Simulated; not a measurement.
**ClH7N2Si2: molecular dynamics**

The plan is to follow the molecule's vibrations and see whether its bonds hold. The start is relaxed first. Runs: 100 steps of 0.5 fs under a Nosé-Hoover thermostat at 2000 K; 100 steps of 0.5 fs at constant energy, with velocities drawn for 700 K; 100 steps of 1 fs at constant energy, with velocities drawn for 100 K. SMILES of the start: N[Si](N)([SiH3])Cl.

All numbers below are computed with an electronic-structure code (RKS PBE/def2-SVP).

### 1 The structure to begin with

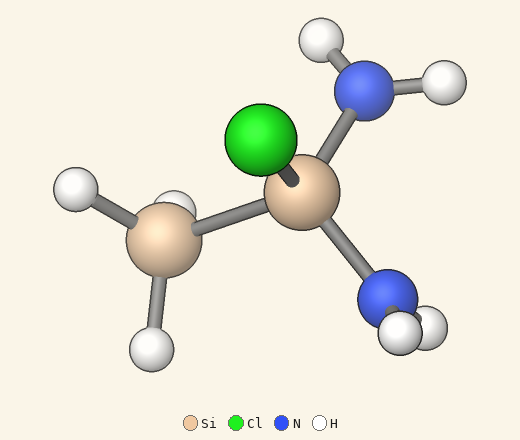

Start, viewed from a chosen angle; silicon light orange, chlorine green, nitrogen blue, hydrogen white.

As a file:

```xyz
12

Si    0.0000    0.0000    0.0000
Cl    0.0000    0.0000    2.1300
N     1.7163    0.0000   -0.6061
H     2.2145   -0.9180   -0.7868
H     2.2175    0.9180   -0.7783
Si   -1.0456    1.8115   -0.7393
H    -2.4302    1.4780   -1.0607
H    -1.0215    2.8436    0.2931
H    -0.3743    2.3069   -1.9374
N    -0.8572   -1.4851   -0.6061
H    -1.3922   -2.1014    0.0704
H    -0.8219   -1.7344   -1.6357
```

### 2 Relaxing the start

input.yaml

```yaml
crystal:
  periodic: [false, false, false]
  atoms:
    - { symbol: Si, position_ang: [0.0, 0.0, 0.0] }
    - { symbol: Cl, position_ang: [0.0, 0.0, 2.13] }
    - { symbol: "N", position_ang: [1.7163, 0.0, -0.6061] }
    - { symbol: H, position_ang: [2.2145, -0.918, -0.7868] }
    - { symbol: H, position_ang: [2.2175, 0.918, -0.7783] }
    - { symbol: Si, position_ang: [-1.0456, 1.8115, -0.7393] }
    - { symbol: H, position_ang: [-2.4302, 1.478, -1.0607] }
    - { symbol: H, position_ang: [-1.0215, 2.8436, 0.2931] }
    - { symbol: H, position_ang: [-0.3743, 2.3069, -1.9374] }
    - { symbol: "N", position_ang: [-0.8572, -1.4851, -0.6061] }
    - { symbol: H, position_ang: [-1.3922, -2.1014, 0.0704] }
    - { symbol: H, position_ang: [-0.8219, -1.7344, -1.6357] }
basis:
  gaussian: { orbitals: def2-SVP }
hamiltonian:
  xc: pbe
relax:
  f_tol: 0.02
  max_steps: 40
```

The run is started by

```
$ dft run input.yaml --threads 2 --pin off --max-ram 3072MiB --backend cpu --events-out ev --progress --plain --runs-dir out
```

Standard output:

```text
Warning: RAYON_NUM_THREADS=2 ignored (pool sized by the plan → 2); use --threads N
The last accepted step is kept in <dir> (removed where the run ends without a failure and the disk answers)
Engine: dft, x86_64-unknown-linux-gnu
Functional definition: PBE
  parameter kappa = 0.804
  parameter beta = 0.06672455060314922
  exchange = pbe_x(kappa = kappa, mu = beta*pi^2/3)
  correlation = pbe_c(beta = beta)
1337 factors; their error is unknown
mean field evaluation 1: about -31332.2994 eV, gradient 8.1e1 eV
mean field evaluation 2: about -31254.2079 eV, gradient 1.7e2 eV
mean field evaluation 4: about -31345.5640 eV, gradient 1.0e1 eV
mean field evaluation 8: about -31345.8603 eV, gradient 1.2e-1 eV
mean field evaluation 16: about -31345.7607 eV, gradient 1.5e-3 eV
mean field -31345.76067061 eV, -1151.9354577253 hartree, gradient 6.9e-5 eV, S^2 0.000000; 0 other end points of the search recorded, 0 dependent functions left out
the calculation of the forces begins
reference -31345.76071200 eV, -1151.9354592462 hartree; 33, 33 occupied and 84, 84 virtual orbitals, 1337 factors
relax step   1: F+E_penalty+E_count = -31345.76067061 eV  Δ(F+E_penalty+E_count) = +0.000e0 eV  max|allowed force component| = 2.750e0 eV/Å  Δτ_max = 0.0000 Å  (28 SCF iters, accepted)
these checks for a lower state are left out or cut short: starts, cluster_reference, orbital_swaps, neighbouring_geometries, increment
1337 factors; their error is unknown
mean field -31346.33101414 eV, -1151.9564174635 hartree, gradient 2.6e-5 eV, S^2 0.000000; 0 other end points of the search recorded, 0 dependent functions left out
the calculation of the forces begins
reference -31346.33105557 eV, -1151.9564189859 hartree; 33, 33 occupied and 84, 84 virtual orbitals, 1337 factors
relax step   2: F+E_penalty+E_count = -31346.33101414 eV  Δ(F+E_penalty+E_count) = -5.703e-1 eV  max|allowed force component| = 1.413e0 eV/Å  Δτ_max = 0.1930 Å  (33 SCF iters, accepted)
these checks for a lower state are left out or cut short: starts, cluster_reference, orbital_swaps, neighbouring_geometries, increment
1337 factors; their error is unknown
mean field evaluation 32: about -31346.4611 eV, gradient 1.2e-3 eV
mean field -31346.46111164 eV, -1151.9611984585 hartree, gradient 1.4e-5 eV, S^2 0.000000; 0 other end points of the search recorded, 0 dependent functions left out
the calculation of the forces begins
reference -31346.46115265 eV, -1151.9611999654 hartree; 33, 33 occupied and 84, 84 virtual orbitals, 1337 factors
relax step   3: F+E_penalty+E_count = -31346.46111164 eV  Δ(F+E_penalty+E_count) = -1.301e-1 eV  max|allowed force component| = 7.102e-1 eV/Å  Δτ_max = 0.0804 Å  (28 SCF iters, accepted)
these checks for a lower state are left out or cut short: starts, cluster_reference, orbital_swaps, neighbouring_geometries, increment
1337 factors; their error is unknown
mean field -31346.47883262 eV, -1151.9618496922 hartree, gradient 1.2e-5 eV, S^2 0.000000; 0 other end points of the search recorded, 0 dependent functions left out
the calculation of the forces begins
reference -31346.47887372 eV, -1151.9618512026 hartree; 33, 33 occupied and 84, 84 virtual orbitals, 1337 factors
relax step   4: F+E_penalty+E_count = -31346.47883262 eV  Δ(F+E_penalty+E_count) = -1.772e-2 eV  max|allowed force component| = 2.579e-1 eV/Å  Δτ_max = 0.0981 Å  (28 SCF iters, accepted)
these checks for a lower state are left out or cut short: starts, cluster_reference, orbital_swaps, neighbouring_geometries, increment
1337 factors; their error is unknown
mean field -31346.49766168 eV, -1151.9625416477 hartree, gradient 2.7e-5 eV, S^2 0.000000; 0 other end points of the search recorded, 0 dependent functions left out
the calculation of the forces begins
reference -31346.49770284 eV, -1151.9625431600 hartree; 33, 33 occupied and 84, 84 virtual orbitals, 1337 factors
relax step   5: F+E_penalty+E_count = -31346.49766168 eV  Δ(F+E_penalty+E_count) = -1.883e-2 eV  max|allowed force component| = 1.284e-1 eV/Å  Δτ_max = 0.0968 Å  (28 SCF iters, accepted)
these checks for a lower state are left out or cut short: starts, cluster_reference, orbital_swaps, neighbouring_geometries, increment
1337 factors; their error is unknown
mean field -31346.51214826 eV, -1151.9630740196 hartree, gradient 1.4e-5 eV, S^2 0.000000; 0 other end points of the search recorded, 0 dependent functions left out
the calculation of the forces begins
reference -31346.51218914 eV, -1151.9630755217 hartree; 33, 33 occupied and 84, 84 virtual orbitals, 1337 factors
relax step   6: F+E_penalty+E_count = -31346.51214826 eV  Δ(F+E_penalty+E_count) = -1.449e-2 eV  max|allowed force component| = 1.403e-1 eV/Å  Δτ_max = 0.1899 Å  (27 SCF iters, accepted)
these checks for a lower state are left out or cut short: starts, cluster_reference, orbital_swaps, neighbouring_geometries, increment
1337 factors; their error is unknown
mean field -31346.51482731 eV, -1151.9631724726 hartree, gradient 6.8e-6 eV, S^2 0.000000; 0 other end points of the search recorded, 0 dependent functions left out
the calculation of the forces begins
reference -31346.51486826 eV, -1151.9631739777 hartree; 33, 33 occupied and 84, 84 virtual orbitals, 1337 factors
relax step   7: F+E_penalty+E_count = -31346.51482731 eV  Δ(F+E_penalty+E_count) = -2.679e-3 eV  max|allowed force component| = 3.350e-1 eV/Å  Δτ_max = 0.1953 Å  (28 SCF iters, accepted)
these checks for a lower state are left out or cut short: starts, cluster_reference, orbital_swaps, neighbouring_geometries, increment
1337 factors; their error is unknown
mean field evaluation 64: about -31346.6233 eV, gradient 6.9e-3 eV
mean field -31346.52438199 eV, -1151.9635236009 hartree, gradient 2.6e-5 eV, S^2 0.000000; 0 other end points of the search recorded, 0 dependent functions left out
the calculation of the forces begins
reference -31346.52442291 eV, -1151.9635251045 hartree; 33, 33 occupied and 84, 84 virtual orbitals, 1337 factors
relax step   8: F+E_penalty+E_count = -31346.52438199 eV  Δ(F+E_penalty+E_count) = -9.555e-3 eV  max|allowed force component| = 1.183e-1 eV/Å  Δτ_max = 0.0430 Å  (29 SCF iters, accepted)
these checks for a lower state are left out or cut short: starts, cluster_reference, orbital_swaps, neighbouring_geometries, increment
1337 factors; their error is unknown
mean field -31346.52728078 eV, -1151.9636301294 hartree, gradient 1.6e-5 eV, S^2 0.000000; 0 other end points of the search recorded, 0 dependent functions left out
the calculation of the forces begins
reference -31346.52732190 eV, -1151.9636316403 hartree; 33, 33 occupied and 84, 84 virtual orbitals, 1337 factors
relax step   9: F+E_penalty+E_count = -31346.52728078 eV  Δ(F+E_penalty+E_count) = -2.899e-3 eV  max|allowed force component| = 1.284e-1 eV/Å  Δτ_max = 0.2000 Å  (27 SCF iters, accepted)
these checks for a lower state are left out or cut short: starts, cluster_reference, orbital_swaps, neighbouring_geometries, increment
1337 factors; their error is unknown
mean field -31346.53029707 eV, -1151.9637409760 hartree, gradient 7.3e-6 eV, S^2 0.000000; 0 other end points of the search recorded, 0 dependent functions left out
the calculation of the forces begins
reference -31346.53033825 eV, -1151.9637424894 hartree; 33, 33 occupied and 84, 84 virtual orbitals, 1337 factors
relax step  10: F+E_penalty+E_count = -31346.53029707 eV  Δ(F+E_penalty+E_count) = -3.016e-3 eV  max|allowed force component| = 3.188e-1 eV/Å  Δτ_max = 0.0839 Å  (30 SCF iters, accepted)
these checks for a lower state are left out or cut short: starts, cluster_reference, orbital_swaps, neighbouring_geometries, increment
1337 factors; their error is unknown
mean field -31346.53371686 eV, -1151.9638666510 hartree, gradient 2.7e-5 eV, S^2 0.000000; 0 other end points of the search recorded, 0 dependent functions left out
the calculation of the forces begins
reference -31346.53375816 eV, -1151.9638681686 hartree; 33, 33 occupied and 84, 84 virtual orbitals, 1337 factors
relax step  11: F+E_penalty+E_count = -31346.53371686 eV  Δ(F+E_penalty+E_count) = -3.420e-3 eV  max|allowed force component| = 1.231e-1 eV/Å  Δτ_max = 0.0650 Å  (28 SCF iters, accepted)
these checks for a lower state are left out or cut short: starts, cluster_reference, orbital_swaps, neighbouring_geometries, increment
1337 factors; their error is unknown
mean field evaluation 96: about -31346.5361 eV, gradient 2.7e-5 eV
mean field -31346.53610220 eV, -1151.9639543107 hartree, gradient 2.7e-5 eV, S^2 0.000000; 0 other end points of the search recorded, 0 dependent functions left out
the calculation of the forces begins
reference -31346.53614352 eV, -1151.9639558292 hartree; 33, 33 occupied and 84, 84 virtual orbitals, 1337 factors
relax step  12: F+E_penalty+E_count = -31346.53610220 eV  Δ(F+E_penalty+E_count) = -2.385e-3 eV  max|allowed force component| = 5.817e-2 eV/Å  Δτ_max = 0.0343 Å  (29 SCF iters, accepted)
these checks for a lower state are left out or cut short: starts, cluster_reference, orbital_swaps, neighbouring_geometries, increment
1337 factors; their error is unknown
mean field -31346.53633286 eV, -1151.9639627871 hartree, gradient 2.7e-5 eV, S^2 0.000000; 0 other end points of the search recorded, 0 dependent functions left out
the calculation of the forces begins
reference -31346.53637420 eV, -1151.9639643063 hartree; 33, 33 occupied and 84, 84 virtual orbitals, 1337 factors
relax step  13: F+E_penalty+E_count = -31346.53633286 eV  Δ(F+E_penalty+E_count) = -2.307e-4 eV  max|allowed force component| = 2.439e-2 eV/Å  Δτ_max = 0.0189 Å  (29 SCF iters, accepted)
these checks for a lower state are left out or cut short: starts, cluster_reference, orbital_swaps, neighbouring_geometries, increment
1337 factors; their error is unknown
mean field -31346.53641807 eV, -1151.9639659184 hartree, gradient 2.7e-5 eV, S^2 0.000000; 0 other end points of the search recorded, 0 dependent functions left out
the calculation of the forces begins
reference -31346.53645942 eV, -1151.9639674381 hartree; 33, 33 occupied and 84, 84 virtual orbitals, 1337 factors
relax step  14: F+E_penalty+E_count = -31346.53641807 eV  Δ(F+E_penalty+E_count) = -8.521e-5 eV  max|allowed force component| = 1.498e-2 eV/Å  Δτ_max = 0.0210 Å  (29 SCF iters, accepted)
1337 factors; their error is unknown
mean field evaluation 128: about -31346.5364 eV, gradient 1.3e-3 eV
mean field -31346.53641807 eV, -1151.9639659184 hartree, gradient 2.6e-5 eV, S^2 0.000000; 1 other end points of the search recorded, 0 dependent functions left out
the calculation of the forces begins
reference -31346.53645942 eV, -1151.9639674381 hartree; 33, 33 occupied and 84, 84 virtual orbitals, 1337 factors
Total energy: -31346.53645942 eV, -1151.9639674381 hartree
Atom 0 at     0.009267    -0.108832    -0.097211 Å, force     0.009029    -0.003154    -0.006975 eV/Å
Atom 1 at    -0.354743    -0.218628     1.987501 Å, force     0.000841    -0.001862    -0.000693 eV/Å
Atom 2 at     1.662417    -0.008499    -0.595606 Å, force    -0.014984    -0.000418     0.006162 eV/Å
Atom 3 at     2.272343    -0.811306    -0.411090 Å, force     0.006835    -0.000473    -0.000250 eV/Å
Atom 4 at     2.170944     0.872902    -0.490022 Å, force     0.001824    -0.000849    -0.000072 eV/Å
Atom 5 at    -1.066620     1.883887    -0.749793 Å, force    -0.003649     0.008378    -0.005002 eV/Å
Atom 6 at    -2.495307     1.863117    -0.273539 Å, force     0.004979     0.002413    -0.001693 eV/Å
Atom 7 at    -0.387987     3.093806    -0.156464 Å, force    -0.003935    -0.008701    -0.003253 eV/Å
Atom 8 at    -1.075633     2.047172    -2.250089 Å, force    -0.001096    -0.000807     0.008421 eV/Å
Atom 9 at    -0.571444    -1.636706    -0.683431 Å, force     0.003330     0.007432     0.005988 eV/Å
Atom 10 at    -1.400672    -2.044497    -0.245723 Å, force    -0.002098    -0.000751    -0.001209 eV/Å
Atom 11 at    -0.557166    -1.813315    -1.691435 Å, force    -0.001077    -0.001210    -0.001424 eV/Å
Dipole moment:     0.184362    -0.202343    -0.355218 e Å
```

It took 62 s on 2 threads of Intel Xeon Platinum 8259CL at 2.50GHz (Skylake/Cascade Lake), shared host; peak memory 0.17 GiB.

Step by step:

```
step  energy from step 1 (eV)  largest force component (eV/Å)
   1                   0.0000                          2.7500
   2                  -0.5703                          1.4130
   3                  -0.7004                          0.7102
   4                  -0.7182                          0.2579
   5                  -0.7370                          0.1284
   6                  -0.7515                          0.1403
   7                  -0.7542                          0.3350
   8                  -0.7637                          0.1183
   9                  -0.7666                          0.1284
  10                  -0.7696                          0.3188
  11                  -0.7730                          0.1231
  12                  -0.7754                          0.0582
  13                  -0.7757                          0.0244
  14                  -0.7757                          0.0150
```

Step 1 is the start.

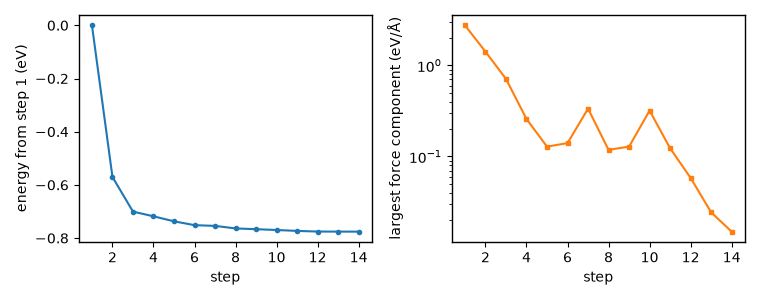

How energy and force went from step to step.

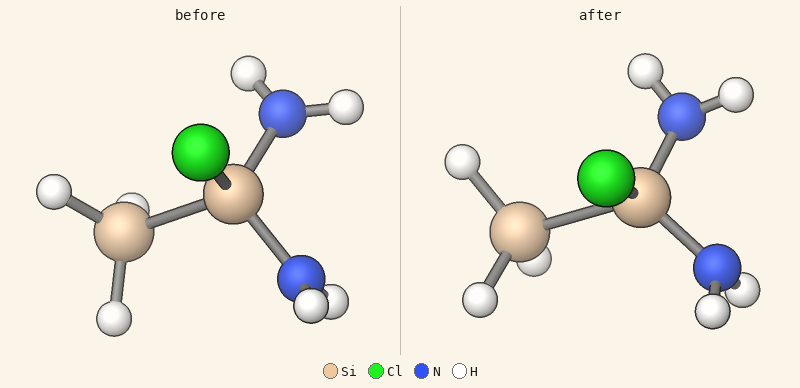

Before and after, at one scale.

After: Bond lengths: Si1–Cl2 2.119 Å, Si1–N3 1.730 Å, N3–H4 1.025 Å, N3–H5 1.023 Å, Si1–Si6 2.357 Å, Si6–H7 1.506 Å, Si6–H8 1.509 Å, Si6–H9 1.509 Å, Si1–N10 1.736 Å, N10–H11 1.022 Å, N10–H12 1.023 Å. Angles (14 of 18 angles, heavy atoms first): Cl2–Si1–N3 116.8°, Cl2–Si1–Si6 103.8°, Cl2–Si1–N10 103.2°, N3–Si1–Si6 107.9°, N3–Si1–N10 105.9°, Si6–Si1–N10 119.9°, Si1–N3–H4 118.1°, Si1–N3–H5 119.7°, Si1–Si6–H7 109.5°, Si1–Si6–H8 111.3°, Si1–Si6–H9 111.7°, Si1–N10–H11 118.5°, Si1–N10–H12 118.7°, H4–N3–H5 111.1°.

### 3 Run 1

100 steps of 0.5 fs under a Nosé-Hoover thermostat at 2000 K, from the relaxed start.

input.yaml

```yaml
crystal:
  periodic: [false, false, false]
  atoms:
    - { symbol: Si, position_ang: [0.009267, -0.108832, -0.097211] }
    - { symbol: Cl, position_ang: [-0.354743, -0.218628, 1.987501] }
    - { symbol: "N", position_ang: [1.662417, -0.008499, -0.595606] }
    - { symbol: H, position_ang: [2.272343, -0.811306, -0.41109] }
    - { symbol: H, position_ang: [2.170944, 0.872902, -0.490022] }
    - { symbol: Si, position_ang: [-1.06662, 1.883887, -0.749793] }
    - { symbol: H, position_ang: [-2.495307, 1.863117, -0.273539] }
    - { symbol: H, position_ang: [-0.387987, 3.093806, -0.156464] }
    - { symbol: H, position_ang: [-1.075633, 2.047172, -2.250089] }
    - { symbol: "N", position_ang: [-0.571444, -1.636706, -0.683431] }
    - { symbol: H, position_ang: [-1.400672, -2.044497, -0.245723] }
    - { symbol: H, position_ang: [-0.557166, -1.813315, -1.691435] }
basis:
  gaussian: { orbitals: def2-SVP }
hamiltonian:
  xc: pbe
md:
  timestep: 0.5
  n_steps: 100
  ensemble: nvt_nose_hoover
  temperature: 2000.0
  initial_velocities: maxwell_boltzmann
  seed: 37892
  nose_hoover: { tau: 100.0, chain_length: 3 }
```

The run is started by

```
$ dft run input.yaml --threads 2 --pin off --max-ram 3072MiB --backend cpu --events-out ev --progress --plain --runs-dir out
```

Standard output, cut to the lines that bear on the results:

```text
Warning: RAYON_NUM_THREADS=2 ignored (pool sized by the plan → 2); use --threads N
[...]
[... 1 set-up line as earlier in the session ...]
[...]
1337 factors; their error is unknown
[...]
mean field -31346.53636089 eV, -1151.9639638171 hartree, gradient 2.5e-5 eV, S^2 0.000000; 0 other end points of the search recorded, 0 dependent functions left out
[...]
reference -31346.53640151 eV, -1151.9639653100 hartree; 33, 33 occupied and 84, 84 virtual orbitals, 1337 factors
[...]
md step    36: t =    18.00 fs  T =   871.8 K  F+E_penalty+E_count = -31345.06194122 eV  E_kin = 1.126856 eV  conserved = -31343.94693298 eV  (31 SCF iters)
[...]
md step    47: t =    23.50 fs  T =  1040.1 K  F+E_penalty+E_count = -31345.27075294 eV  E_kin = 1.344395 eV  conserved = -31343.94957402 eV  (31 SCF iters)
md step    48: t =    24.00 fs  T =   985.7 K  F+E_penalty+E_count = -31345.19892271 eV  E_kin = 1.274149 eV  conserved = -31343.94920496 eV  (31 SCF iters)
```

### 4 The output, continued: dynamics from the start

Output, continued, cut to the lines that bear on the results:

```text
md step    49: t =    24.50 fs  T =   921.6 K  F+E_penalty+E_count = -31345.11439941 eV  E_kin = 1.191257 eV  conserved = -31343.94875013 eV  (31 SCF iters)
[...]
md step    62: t =    31.00 fs  T =   906.8 K  F+E_penalty+E_count = -31345.08032390 eV  E_kin = 1.172125 eV  conserved = -31343.94861906 eV  (30 SCF iters)
[...]
Atom 8 at    -1.526119     2.153048    -1.870535 Å, force    -0.543155     0.418763    -0.230753 eV/Å
Atom 9 at    -0.253268    -1.924924    -0.476766 Å, force    -0.434019     0.406154    -0.022448 eV/Å
Atom 10 at    -0.035715    -2.462770     0.328170 Å, force     0.212197    -0.237539     2.017592 eV/Å
Atom 11 at    -0.288805    -2.672779    -1.123299 Å, force    -0.340628    -0.274856    -2.142651 eV/Å
Dipole moment:     0.251421    -0.500497    -0.252669 e Å
```

Wall time 7 min (2 threads of Intel Xeon Platinum 8259CL at 2.50GHz (Skylake/Cascade Lake), shared host); peak memory 0.18 GiB.

### 5 What the atoms did

One step in 6; energies are changes from step 0:

```
time (fs)  T (K)  potential energy change (meV/atom)  conserved energy change (meV/atom)
      0.0   2000                                 0.0                                0.00
      3.0   1642                                38.8                                0.30
      6.0   1386                                66.4                                0.22
      9.0   1220                                84.5                                0.24
     12.0   1095                                98.1                                0.26
     15.0   1011                               107.4                                0.20
     18.0    872                               122.9                                0.35
     21.0   1072                               101.6                                0.15
     24.0    986                               111.5                                0.16
     27.0    647                               148.7                                0.36
     30.0    807                               131.9                                0.23
     33.0   1024                               109.2                                0.09
     36.0    857                               128.3                                0.29
     39.0    772                               138.4                                0.13
     42.0    501                               168.5                                0.33
     45.0    541                               164.8                                0.26
     48.0    621                               157.1                                0.10
     50.0    468                               174.4                                0.37
```

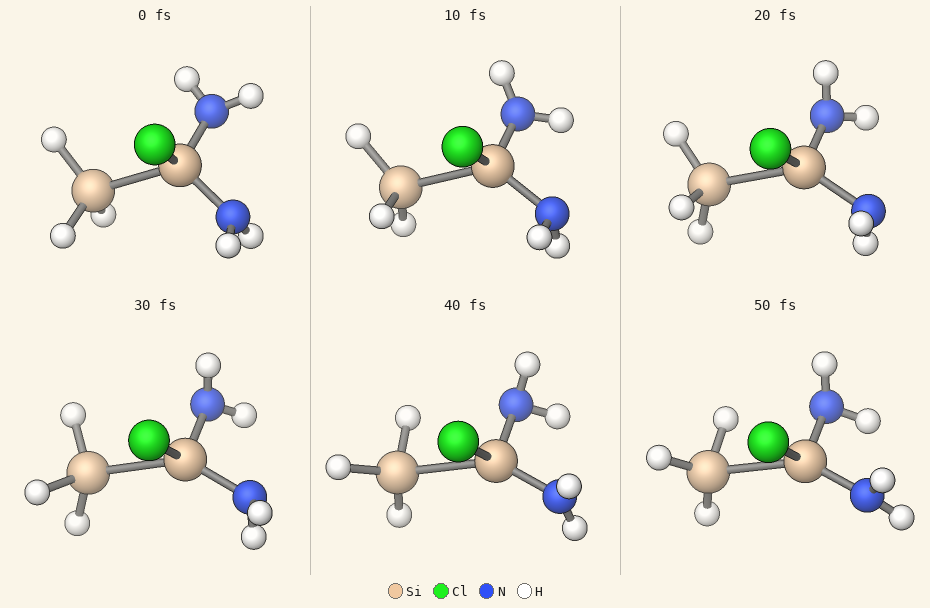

Six frames of the run, seen from a chosen angle. Sticks join atoms within a bonding distance in each frame.

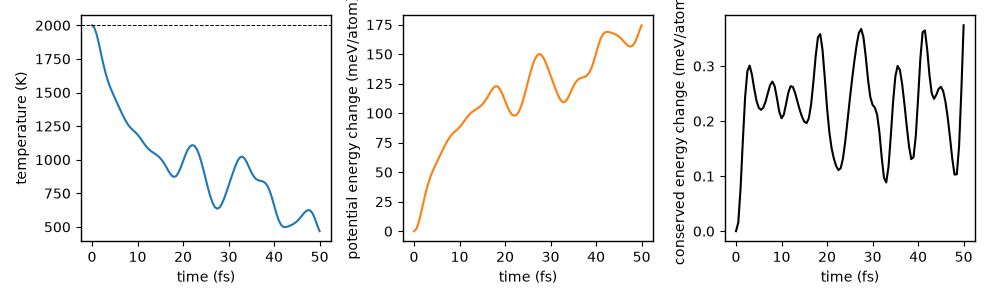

Traces against time; each panel has its own scale. The dashed line is the set temperature.

[end of part 1 of 3]
